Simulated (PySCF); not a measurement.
## V⁺: atomic calculation

- system: V⁺, configuration 1s2 2s2 2p6 3s2 3p6 3d3 4s1, multiplicity 3.
- method: unrestricted B2PLYP, dyall-av2z, non-relativistic, point nucleus (PySCF)

## Summary

- outcome: converged
- total energy: −943.374076 hartree
- mean-field energy: −943.364364 hartree
- kinetic energy: 942.809077 hartree
- second-order correlation (valence shells only, unscaled; the total energy holds 0.27 of it): −0.035969 hartree
- ⟨S²⟩: 3.001
- ⟨L²⟩: 12.01
- SCF iterations: 6
- hardware: 1 CPU thread, shared host
- CPU time: 3.8 s (integrals apart)

## Remarks

This is not the ground configuration of the species. ⟨S²⟩ is 3.00 where a pure state of this multiplicity has 2.00, so the determinant is spin-contaminated.

## Input file
```python
from pyscf import gto, scf, dft, mp, cc
import basis_set_exchange as bse
mol = gto.M(atom="V 0 0 0", charge=1, spin=2, symmetry="D2h",
            basis=gto.basis.parse(bse.get_basis("dyall-av2z", elements=["V"], fmt="nwchem")))
mf = dft.UKS(mol, xc="0.53*HF + 0.47*B88, 0.73*LYP")
mf.irrep_nelec = {'Ag': (3, 4), 'B1g': (1, 0), 'B2g': (1, 0), 'B3g': (1, 0), 'B1u': (2, 2), 'B2u': (2, 2), 'B3u': (2, 2)}
mf.kernel()
```

The script is an equivalent of what the driver set up; the driver started from orbitals of its own, so the log can be shorter than this script's would be, and it computed the properties (radii, ⟨L²⟩, response) afterwards. It held the occupations shell by shell, which the script's counts by irreducible representation don't always enforce. The second-order step of the double hybrid, with the core frozen, followed the SCF and isn't in the script.

## Log (extracts)
```
damping factor = 0
level_shift factor = 0
DIIS = <class 'pyscf.scf.diis.CDIIS'>
diis_start_cycle = 1
diis_space = 10
diis_damp = 0
SCF conv_tol = 1e-09
SCF conv_tol_grad = None
number electrons alpha = 12  beta = 10
XC functionals = 0.53*HF + 0.47*B88, 0.73*LYP
    A. D. Becke.,  Phys. Rev. A 38, 3098 (1988)
    C. Lee, W. Yang, and R. G. Parr.,  Phys. Rev. B 37, 785 (1988)
    B. Miehlich, A. Savin, H. Stoll, and H. Preuss.,  Chem. Phys. Lett. 157, 200 (1989)
cycle= 1 E= -943.364257908657  delta_E= -0.00715  |g|= 0.017  |ddm|= 0.159
cycle= 2 E= -943.364356841088  delta_E= -9.89e-05  |g|= 0.00461  |ddm|= 0.0509
cycle= 3 E= -943.364363115057  delta_E= -6.27e-06  |g|= 0.00204  |ddm|= 0.0144
cycle= 4 E= -943.364364238279  delta_E= -1.12e-06  |g|= 0.000281  |ddm|= 0.00397
cycle= 5 E= -943.364364297887  delta_E= -5.96e-08  |g|= 3.22e-05  |ddm|= 0.00194
cycle= 6 E= -943.364364298254  delta_E= -3.67e-10  |g|= 3.38e-06  |ddm|= 7.95e-05
converged SCF energy = -943.364364298254  <S^2> = 3.001224  2S+1 = 3.6062302
```

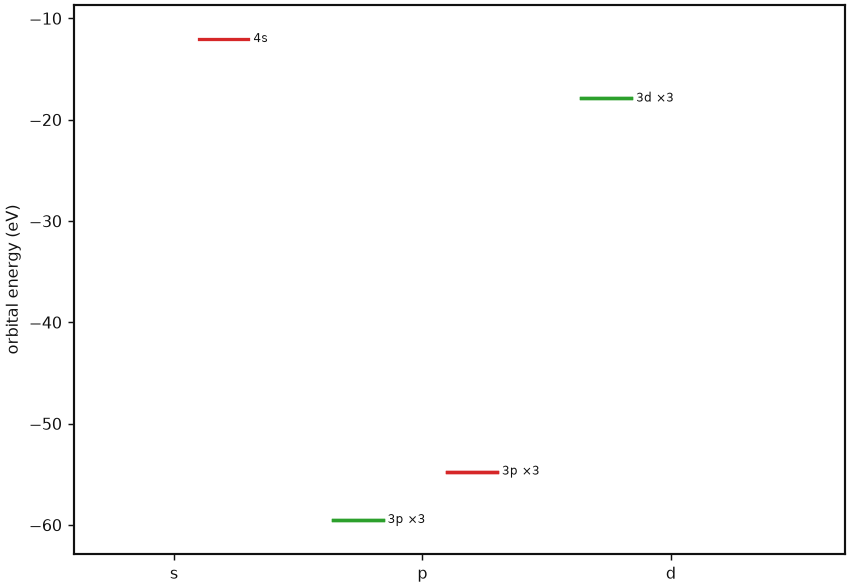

Fig. 1: Orbital energies of the mean field, from the top down to −59.5 eV, by angular momentum, α spin at the left of each column and β at the right; ×n counts the orbitals under one label. The highest filled orbital is 4s β at −12.0 eV, the lowest empty one s α at −8.42 eV.
